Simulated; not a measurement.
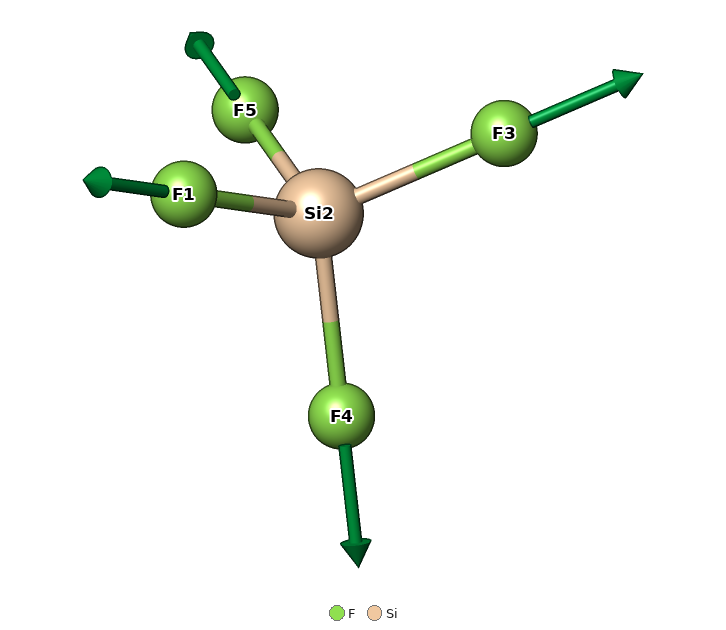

The arrows show one normal mode. Harmonic vibrations computed with RKS PBE0-D4/def2-TZVP at a stationary point of the same level.

Question: Describe the motion.

Answer: Mostly in-phase stretching of 4 F–Si bonds.

Question: Estimate its harmonic wavenumber.

Answer: 796 cm⁻¹; it is mode 6 of 9 counted from the lowest.

The PBE0-D4/def2-TZVP vibrational analysis behind this took 26 s of wall time on one NVIDIA H100 GPU, with 4 threads of AMD EPYC 7R13. Shared host and GPU; development build.
